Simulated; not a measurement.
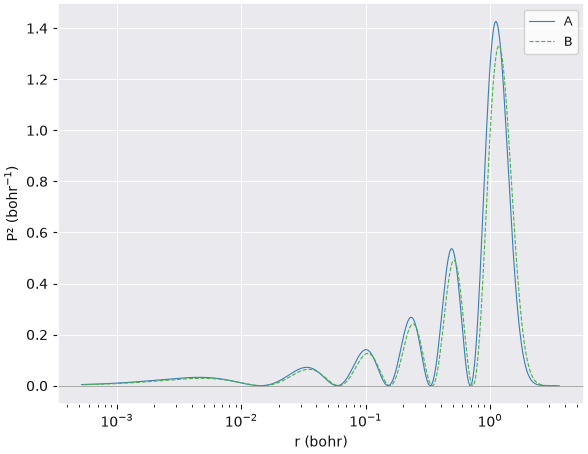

Two nuclei with the same 79 electrons, [Xe] 4f14 5d10 6s1 (high spin), were computed: Cm¹⁷⁺; Pu¹⁵⁺. Computed with the in-house radial solver: scalar-relativistic Kohn-Sham, LB94 model potential, spin-polarised, spherical densities, finite nucleus.

The plot shows P² of the 6s up orbital in both runs (large components where relativistic).

Which curve belongs to which run?

Answer. A is Cm¹⁷⁺ (⟨r⟩ = 1.13 bohr, eigenvalue −343.6 eV); B is Pu¹⁵⁺ (⟨r⟩ = 1.20 bohr, eigenvalue −288.4 eV). The larger nuclear charge pulls the orbital in.

Of two timed runs behind this, the shorter needed 9.7 s of wall time and the longer 12 s, on one thread (processor not recorded).
